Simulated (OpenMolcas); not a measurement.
# AlSiNH8 (SMILES [AlH3-][NH2+][SiH3]), step by step

Aim: the energy (HF/ANO-RCC-MB), then the energy (CASSCF(2,2)/ANO-RCC-VDZP), then the energy along one coordinate (CASPT2(2,2)/ANO-RCC-VDZP), then the energy along one coordinate (SC-NEVPT2(2,2)/ANO-RCC-VDZP), then the energy along one coordinate (MC-PDFT[tPBE](2,2)/ANO-RCC-VDZP) of AlSiNH8. 

Program for the calculation: OpenMolcas 26.06.

## 1. The system as given

AlSiNH8 has 11 atoms, charge 0, and is taken as a singlet. SMILES: `[AlH3-][NH2+][SiH3]`. The coordinates come from a PBE0-D4/def2-TZVP relaxation.

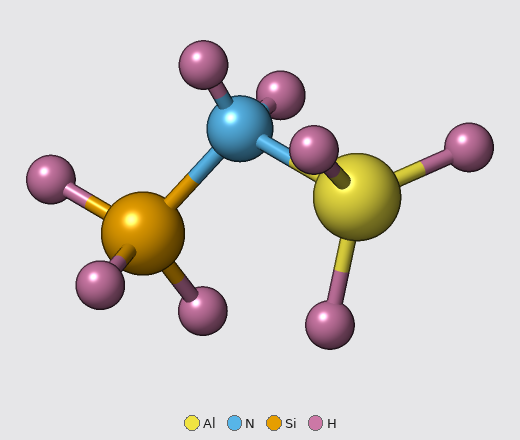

The structure, seen from a chosen angle (aluminium yellow, nitrogen blue, silicon amber, hydrogen pink).

## 2. The energy at HF/ANO-RCC-MB (DKH2) (run 1)

The input, geom.xyz:

```xyz
11

Al    -0.900100     1.211100    -0.740800
N     -0.028300     0.143500     0.802700
Si     0.876200    -1.248700     0.128600
H     -0.721100     0.091900    -1.882400
H      0.093800     2.465300    -0.806700
H     -2.377200     1.435300    -0.165100
H      0.566700     0.786500     1.316700
H     -0.768500    -0.144800     1.435900
H      1.651500    -1.882900     1.228300
H      1.794800    -0.716800    -0.896700
H     -0.122500    -2.197400    -0.400100
```

The input, step1.input:

```
&gateway
 coord
 geom.xyz
 basis
 ANO-RCC-MB
 group
 NoSym

&seward

&scf
 prorbitals
 0

&localisation
 occupied
 freeze
 pipek-mezey

&localisation
 fileorb
 $Project.LocOrb
 virtual
 pipek-mezey
```

Started as:

```console
$ export MOLCAS_MEM=1860
$ pymolcas step1.input > step1.log
```

The log of the run, shortened:

```text
--- Start Module: gateway ---
[...]
--- Stop Module: gateway /rc=_RC_ALL_IS_WELL_ ---
[...]
      Basis functions           31
[...]
       Convergence after   9 Iterations
[...]
::    Total SCF energy                               -590.8353260020
[...]
      Total spin, S                                     0.0000000000
[...]
      Total electronic charge=   42.000000
      Total            charge=   -0.000000
[...]
      Dipole Moment (debye):
      Origin of the operator (angstrom)=   -0.0007   -0.0054   -0.0691
                   X=  2.3342E+00               Y= -2.8964E+00               Z=  3.9701E+00           Total=  5.4405E+00
      Quadrupole Moment (debye*angstrom):
[...]
--- Start Module: localisation ---
[...]
--- Stop Module: localisation /rc=_RC_ALL_IS_WELL_ ---
--- Start Module: localisation ---
[...]
--- Stop Module: localisation /rc=_RC_ALL_IS_WELL_ ---
[...]
```

It took 3.6 s on 1 thread of Intel Xeon Platinum 8375C at 2.90GHz (Ice Lake), shared host; peak memory 0.41 GiB.

## 3. The energy at CASSCF(2,2)/ANO-RCC-VDZP (DKH2, RICD fitting) (run 2)

geom.xyz is that of step 2.

The input, step2.inp:

```
* AlH8NSi CASSCF

&GATEWAY
 Coord=geom.xyz
 Basis=ANO-RCC-MB
 Group=NoSym

&SEWARD

&RASSCF
 FileOrb=$CurrDir/step1.LocOrb
 Alter=2
 1 18 21
 1 22 25
 Spin=1
 Nactel=2 0 0
 Inactive=20
 Ras2=2
 OrbListing=Nothing
>>> COPY $Project.RunFile RUNFIL1
>>> COPY $Project.RasOrb INPORB

&GATEWAY
 Coord=geom.xyz
 Basis=ANO-RCC-VDZP
 Group=NoSym
 RICD

&SEWARD
>>> COPY $Project.RunFile RUNFIL2

&EXPBAS

&RASSCF
 FileOrb=$Project.ExpOrb
 Spin=1
 Nactel=2 0 0
 Inactive=20
 Ras2=2
 OrbListing=Nothing
```

Started as:

```console
$ export MOLCAS_MEM=1860
$ pymolcas step2.inp > step2.log
```

The log of the run, shortened:

```text
--- Start Module: gateway ---
[...]
      Basis functions           31
[...]
      Number of active orbitals                  2
[...]
      Spin quantum number                      0.0
[...]
      Active orbitals                            2
[...]
      Number of CSFs                             3
[...]
      Number of root(s) required                 1
[...]
      Convergence after  9 iterations
[...]
      printout of CI-coefficients larger than  0.05 for root  1
      energy=    -590.848854
      conf/sym  11     Coeff  Weight
             1  20   0.99414 0.98832
             3  02  -0.10807 0.01168
      Natural orbitals and occupation numbers for root  1
      sym 1:   1.976640   0.023360
      ************************************************************************************************************************
      *                                                    Final results                                                     *
[...]
::    RASSCF root number  1 Total energy:   -590.84885382
[...]
      Basis functions           90
[...]
      Convergence after 14 iterations
[...]
::    RASSCF root number  1 Total energy:   -591.09569362
[...]
      Total electronic charge=   42.000000
      Total            charge=   -0.000000
[...]
```

Run time: 11 s. Hardware: 1 thread of Intel Xeon Platinum 8375C at 2.90GHz (Ice Lake), shared host; peak memory 0.41 GiB.

## 4. An energy scan at CASPT2(2,2)/ANO-RCC-VDZP (DKH2, RICD fitting, ipea shift 0.25 Eh, pt2 variant SS) (run 3)

The input, step3.inp:

```
>>> EXPORT MOLCAS_PRINT=2
>>> COPY $CurrDir/step2.RasOrb $Project.RasOrb
>>> ForEach K in (1, 2, 3, 4, 5, 6, 7, 8, 9)

&GATEWAY
 COORD
 $CurrDir/point$K.xyz
 BASIS
 ANO-RCC-VDZP
 GROUP
 NoSym
 RICD

&SEWARD

&RASSCF
 FILEORB
 $Project.RasOrb
 SPIN
 1
 NACTEL
 2 0 0
 INACTIVE
 20
 RAS2
 2
 ORBLISTING
 Nothing

&CASPT2
 IMAGINARY
 0.2
 FROZEN
 11
>>> EndDo
```

Started as:

```console
$ export MOLCAS_MEM=1860
$ pymolcas step3.inp > step3.log
```

The log of the run:

```text
--- Start Module: gateway ---

                                              &GATEWAY

                       available to each process: 1.9 GB of memory, 1 thread

++    Symmetry information:
      ---------------------

                    Character Table for C1

                             E
                    a        1  x, y, xy, Rz, z, xz, Ry, yz, Rx, I
--

++    Basis set information:
      ----------------------

      Basis set label: AL.ANO-RCC...4S3P1D.

      Electronic valence basis set:
      ------------------
      Associated Effective Charge  13.000000 au
      Associated Actual Charge     13.000000 au
      Nuclear Model: Point charge

      Shell  nPrim  nBasis  Cartesian Spherical Contaminant
         s      17       4        X
         p      12       3        X
         d       5       1                 X

      Basis set label: N.ANO-RCC...3S2P1D.

      Electronic valence basis set:
      ------------------
      Associated Effective Charge   7.000000 au
      Associated Actual Charge      7.000000 au
      Nuclear Model: Point charge

      Shell  nPrim  nBasis  Cartesian Spherical Contaminant
         s      14       3        X
         p       9       2        X
         d       4       1                 X

      Basis set label: SI.ANO-RCC...4S3P1D.

      Electronic valence basis set:
      ------------------
      Associated Effective Charge  14.000000 au
      Associated Actual Charge     14.000000 au
      Nuclear Model: Point charge

      Shell  nPrim  nBasis  Cartesian Spherical Contaminant
         s      17       4        X
         p      12       3        X
         d       5       1                 X

      Basis set label: H.ANO-RCC...2S1P.

      Electronic valence basis set:
      ------------------
      Associated Effective Charge   1.000000 au
      Associated Actual Charge      1.000000 au
      Nuclear Model: Point charge

      Shell  nPrim  nBasis  Cartesian Spherical Contaminant
         s       8       2        X
         p       4       1        X
--

++    Molecular structure info:
      -------------------------

                    ************************************************
                    **** Cartesian Coordinates / bohr, angstrom ****
                    ************************************************

     Center  Label                x              y              z                     x              y              z
        1      AL1             -1.554683       2.169007      -1.192451             -0.822703       1.147789      -0.631018
        2      N2               0.092780       0.151535       1.724341              0.049097       0.080189       0.912482
        3      SI3              1.802037      -2.479341       0.450477              0.953597      -1.312011       0.238382
[... 7 lines of this table left out ...]
       11      H11             -0.085232      -4.272125      -0.548622             -0.045103      -2.260711      -0.290318

                    ***************************************
                    *    InterNuclear Distances / bohr    *
                    ***************************************

               1 AL1           2 N2            3 SI3           4 H4            5 H5            6 H6
    1 AL1      0.000000
    2 N2       3.910499        0.000000
    3 SI3      5.964388        3.386119        0.000000
    4 H4       3.039993        5.241187        5.474565        0.000000
[... 6 lines of this table left out ...]
   11 H11      6.637920        4.976627        2.788199        5.276510        8.854104        8.091781

               7 H7            8 H8            9 H9           10 H10          11 H11
    7 H7       0.000000
    8 H8       3.084533        0.000000
    9 H9       5.293202        5.474807        0.000000
   10 H10      5.563400        6.637947        4.361115        0.000000
   11 H11      6.634542        5.345413        4.361709        4.672948        0.000000

                    *******************************************
                    *    InterNuclear Distances / angstrom    *
                    *******************************************

               1 AL1           2 N2            3 SI3           4 H4            5 H5            6 H6
    1 AL1      0.000000
    2 N2       2.069347        0.000000
    3 SI3      3.156218        1.791857        0.000000
    4 H4       1.608695        2.773517        2.897015        0.000000
[... 6 lines of this table left out ...]
   11 H11      3.512636        2.633517        1.475451        2.792209        4.685390        4.281986

               7 H7            8 H8            9 H9           10 H10          11 H11
    7 H7       0.000000
    8 H8       1.632264        0.000000
    9 H9       2.801042        2.897143        0.000000
   10 H10      2.944024        3.512651        2.307803        0.000000
   11 H11      3.510849        2.828671        2.308117        2.472818        0.000000

                    **************************************
                    *    Valence Bond Angles / degree    *
                    **************************************
                          Atom centers                 Phi
                      7 H7       2 N2       8 H8       106.92
                      9 H9       3 SI3     10 H10      110.05
                      9 H9       3 SI3     11 H11      110.09
                     10 H10      3 SI3     11 H11      113.84
--

            Nuclear Potential Energy            154.91758189 au

--- Stop Module: gateway /rc=_RC_ALL_IS_WELL_ ---
--- Module gateway spent 1 second ---

--- Start Module: seward ---

                                              &SEWARD

[... 134 lines left out ...]
      Convergence after 11 iterations
[... 12 lines left out ...]
      conf/sym  11     Coeff  Weight
[... 14 lines left out ...]
      RASSCF energy for state  1                   -591.08472945
[... 42 lines left out ...]
      Dipole Moment (debye):
[... 118 lines left out ...]
      Imaginary shift                            0.20
[... 50 lines left out ...]
      Total energy:            -591.4507297292
[... 294 lines left out ...]
                                         RASSCF iterations: Energy and convergence statistics
[... 21 lines left out ...]
      energy=    -591.095688
[... 11 lines left out ...]
++    Final optimization conditions:
[... 17 lines left out ...]
      Von Neumann Entropy (Root   1) =  0.07436
[... 103 lines left out ...]
 ###    WARNING: User changed nr of frozen orbitals.                         ###
[... 88 lines left out ...]
      Reference energy:        -591.0956882417
[... 228 lines left out ...]
      Nuclear repulsion energy =  153.61658912
[... 89 lines left out ...]
      printout of CI-coefficients larger than  0.05 for root  1
[... 9 lines left out ...]
      *                                                    Final results                                                     *
[... 19 lines left out ...]
::    RASSCF root number  1 Total energy:   -591.09120114
[... 92 lines left out ...]
      Spin density orbitals for root   1 are written to the SPDORB.1 file
[... 98 lines left out ...]
  FINAL CASPT2 RESULT:
[... 25 lines left out ...]
::    CASPT2 Root  1     Total energy:   -591.45521667
[... 290 lines left out ...]
      Note: transformation to natural orbitals
[... 8 lines left out ...]
      Natural orbitals and occupation numbers for root  1
[... 20 lines left out ...]
      Final state energy(ies):
[... 94 lines left out ...]
      Natural orbitals for root   1 are written to the RASORB.1 file
[... 72 lines left out ...]
 Compute H0 matrices for state    1
[... 33 lines left out ...]
      Reference weight:           0.88128
[... 300 lines left out ...]
      Convergence after 10 iterations
[... 12 lines left out ...]
      conf/sym  11     Coeff  Weight
[... 14 lines left out ...]
      RASSCF energy for state  1                   -591.03842605
[... 42 lines left out ...]
      Dipole Moment (debye):
[... 116 lines left out ...]
      Imaginary shift                            0.20
[... 49 lines left out ...]
      Total energy:            -591.3997761619
[... 292 lines left out ...]
                                         RASSCF iterations: Energy and convergence statistics
[... 21 lines left out ...]
      energy=    -591.002929
[... 11 lines left out ...]
++    Final optimization conditions:
[... 17 lines left out ...]
      Von Neumann Entropy (Root   1) =  0.44885
[... 103 lines left out ...]
 ###    WARNING: User changed nr of frozen orbitals.                         ###
[... 86 lines left out ...]
      Reference energy:        -591.0029292232
[... 227 lines left out ...]
      Nuclear repulsion energy =  150.58929253
[... 89 lines left out ...]
      printout of CI-coefficients larger than  0.05 for root  1
[... 9 lines left out ...]
      *                                                    Final results                                                     *
[... 19 lines left out ...]
::    RASSCF root number  1 Total energy:   -590.97572284
[... 92 lines left out ...]
      Spin density orbitals for root   1 are written to the SPDORB.1 file
[... 96 lines left out ...]
  FINAL CASPT2 RESULT:
[... 25 lines left out ...]
::    CASPT2 Root  1     Total energy:   -591.33424118
[... 290 lines left out ...]
      Note: transformation to natural orbitals
[... 8 lines left out ...]
      Natural orbitals and occupation numbers for root  1
[... 20 lines left out ...]
      Final state energy(ies):
[... 94 lines left out ...]
      Natural orbitals for root   1 are written to the RASORB.1 file
[... 72 lines left out ...]
 Compute H0 matrices for state    1
[... 32 lines left out ...]
      Reference weight:           0.88160
[... 302 lines left out ...]
      Convergence after  9 iterations
[... 12 lines left out ...]
      conf/sym  11     Coeff  Weight
[... 14 lines left out ...]
      RASSCF energy for state  1                   -590.95634980
[... 42 lines left out ...]
      Dipole Moment (debye):
[... 26 lines left out ...]
      Total        0.3399  -0.6235   0.5973  -0.2157  -0.2045  -0.2020   0.2534   0.2529  -0.0018  -0.0970

                   H11
      Nuclear      1.0000
      Electronic  -1.0990

      Total       -0.0990
--

      Natural Bond Order analysis for root number:  1

++    Natural Bond Order analysis
      ---------------------------
      Based on LoProp computed density
      -------------------------------------------------------------------------------------
      Atom A       Atom B       Bond Order
      -------------------------------------------------------------------------------------
      NBO located      1.011 non-bonded electrons on atom AL1
      NBO located      0.999 non-bonded electrons on atom AL1
      NBO located      1.000 non-bonded electrons on atom AL1
      NBO located      1.000 non-bonded electrons on atom AL1
      NBO located      1.000 non-bonded electrons on atom AL1
      NBO located      0.999 non-bonded electrons on atom N2
      NBO located      0.936 non-bonded electrons on atom N2
      NBO located      1.001 non-bonded electrons on atom SI3
      NBO located      0.998 non-bonded electrons on atom SI3
      NBO located      0.999 non-bonded electrons on atom SI3
      NBO located      1.000 non-bonded electrons on atom SI3
      NBO located      1.000 non-bonded electrons on atom SI3
      The remaining   12.211 electrons are to be considered as diffuse
--

--

      Average orbitals are written to the RASORB file
      Natural orbitals for root   1 are written to the RASORB.1 file
      Spin density orbitals for root   1 are written to the SPDORB.1 file

--- Stop Module: rasscf /rc=_RC_ALL_IS_WELL_ ---
--- Module rasscf spent 2 seconds ---

--- Start Module: caspt2 ---

                                              &CASPT2

                       available to each process: 1.9 GB of memory, 1 thread

 ###############################################################################
 ###    WARNING: User changed nr of frozen orbitals.                         ###
 ###############################################################################

++    Wave function specifications:
      -----------------------------

      Number of closed shell electrons          18
      Number of electrons in active shells       2
      Max number of holes in RAS1 space          0
      Max number of electrons in RAS3 space      0
      Number of inactive orbitals                9
      Number of active orbitals                  2
      Number of secondary orbitals              68
      Spin quantum number                      0.0
      State symmetry                             1
      Number of CSFs                             3
      Number of CASSCF root(s) available         1
      CASPT2 state passed to geometry opt.       1
      A file JOBMIX will be created
      This is a CASSCF or RASSCF reference function
--

++    Orbital specifications:
      -----------------------

      Symmetry species                           1
                                                 a
      Frozen orbitals                           11
      Inactive orbitals                          9
      Active orbitals                            2
      Secondary orbitals                        68
      Deleted orbitals                           0
      Number of basis functions                 90
--

++    CASPT2 specifications:
      ----------------------

      Type of calculation                        SS-CASPT2
      Fock operator                              state-specific
      IPEA shift                                 0.25
      Real shift                                 0.00
      Imaginary shift                            0.20
      The input orbitals will be transformed to quasi-canonical
--

--------------------------------------------------------------------------------
 Estimated memory requirements:
  POLY3 :                   250070
  RHS:                      486104
  SIGMA :                   461140
  PRPCTL:                        0
 Available workspace:    232485298

++ CASPT2 computation for group   1

********************************************************************************
 Multi-State initialization phase begins for group   1
--------------------------------------------------------------------------------
********************************************************************************
 Compute H0 matrices for state    1
--------------------------------------------------------------------------------
--------------------------------------------------------------------------------
 H0 matrices have been computed.

********************************************************************************
  CASPT2 EQUATION SOLUTION
--------------------------------------------------------------------------------

  Total nr of CASPT2 parameters:
   Before reduction:      296825
   After  reduction:      286819

 Variance of |WF0>:       1.1255458235

 The contributions to the second order correlation energy in atomic units.
-----------------------------------------------------------------------------------------------------------------------------
  IT.      VJTU        VJTI        ATVX        AIVX        VJAI        BVAT        BJAT        BJAI        TOTAL       RNORM
-----------------------------------------------------------------------------------------------------------------------------
   1     0.000000   -0.000012    0.000000   -0.002146   -0.007319   -0.000068   -0.017989   -0.326393   -0.353927    0.000829
   2     0.000000   -0.000012    0.000000   -0.002169   -0.007323   -0.000068   -0.017997   -0.326403   -0.353973    0.000097
   3     0.000000   -0.000012    0.000000   -0.002169   -0.007323   -0.000068   -0.017996   -0.326402   -0.353970    0.000010
   4     0.000000   -0.000012    0.000000   -0.002169   -0.007323   -0.000068   -0.017996   -0.326401   -0.353970    0.000001
-----------------------------------------------------------------------------------------------------------------------------

  FINAL CASPT2 RESULT:

      Reference energy:        -590.9563497951
      E2 (Non-variational):      -0.3539697446
      Shift correction:          -0.0024076758
      E2 (Variational):          -0.3563774204
      Total energy:            -591.3127272155
      Residual norm:              0.0000002463
      Reference weight:           0.88206

      Contributions to the CASPT2 correlation energy
      Active & Virtual Only:         -0.0000682141
      One Inactive Excited:          -0.0201652043
      Two Inactive Excited:          -0.3337363262

++ Denominators, etc.
--------------------------------------------------------------------------------------------------------------
 Report on small energy denominators, large coefficients, and large energy contributions.
CASE  SYMM ACTIVE-MIX  NON-ACTIVE INDICES          DENOMINATOR     RHS VALUE       COEFFICIENT     CONTRIBUTION
VJTU     1  Mu1.0001  In1.019                       0.29014784      0.00000034      0.00093973      0.00000000
VJTU     1  Mu1.0001  In1.020                       0.28808917     -0.00000001      0.00000094     -0.00000000
--

   (Skipping property calculation,
    use PROP keyword to activate)
--

  Total CASPT2 energies:
::    CASPT2 Root  1     Total energy:   -591.31272722

  A NEW JOBIPH FILE NAMED 'JOBMIX' IS PREPARED.
********************************************************************************
--- Stop Module: caspt2 /rc=_RC_ALL_IS_WELL_ ---

>>> END FOREACH

.##################.
.# Happy landing! #.
.##################.

    Timing: Wall=69.40 User=64.06 System=5.19
```

Wall time 70 s (1 thread of Intel Xeon Platinum 8375C at 2.90GHz (Ice Lake), shared host); peak memory 0.085 GiB.

The scan, from its lowest point:

```csv
H9–Si3 (Å),energy (kJ/mol)
1.339,26.0
1.487,0.0
1.636,14.2
1.859,69.7
2.157,159.8
2.529,256.7
2.975,331.8
3.570,374.7
4.462,388.3
```

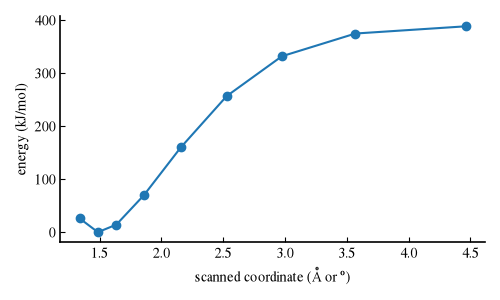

Energy along the scan.

(Part 1 of 3 ends here.)
